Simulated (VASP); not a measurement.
# The band structure of 1T-PtS₂ bilayer, by element

1T-PtS₂ bilayer, a = 3.533 Å in the plane. Calculated in VASP with the PBE functional (a plane-wave cutoff of 350 eV and 12 × 12 × 1 k-points). The size of the dots shows how much of each state lies on each element, as shares of the weight projected on atoms.

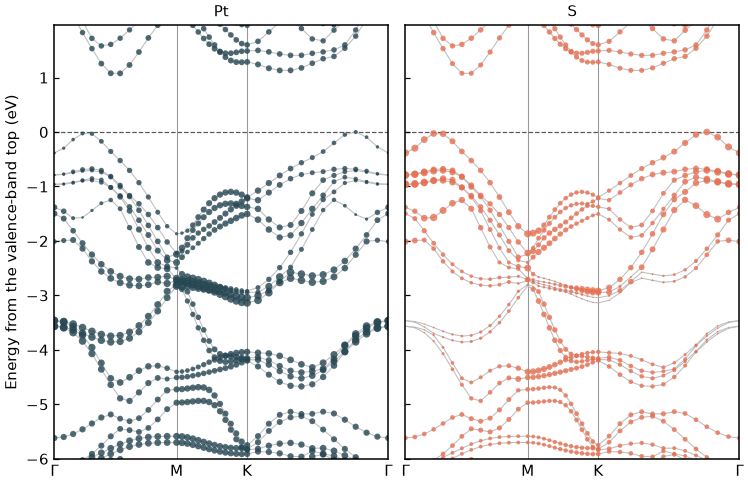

At the valence-band top, between Γ and K (about 23 % of the way from Γ), 73 % of the weight lies on S and 27 % on Pt. At the conduction-band bottom, between M and Γ (about 46 % of the way from M), 58 % of the weight lies on Pt and 42 % on S. On the lines shown, the highest filled state is between Γ and K (about 23 % of the way from Γ), the lowest empty one between M and Γ (about 46 % of the way from M). The gap between them is 1.08 eV and indirect; the smallest vertical gap is 1.43 eV, between Γ and M (about 38 % of the way from Γ). PBE as a rule gives too small a gap, so the measured one is probably larger. Spin–orbit coupling is left out.

Cost of the run (VASP, SCF and bands, PBE+D3(BJ), PtS2, 6 atoms, k-mesh 12×12×1, cutoff 350 eV): 50 s of wall time on 4 MPI ranks of AMD EPYC 7R43 (Zen 3), shared host.
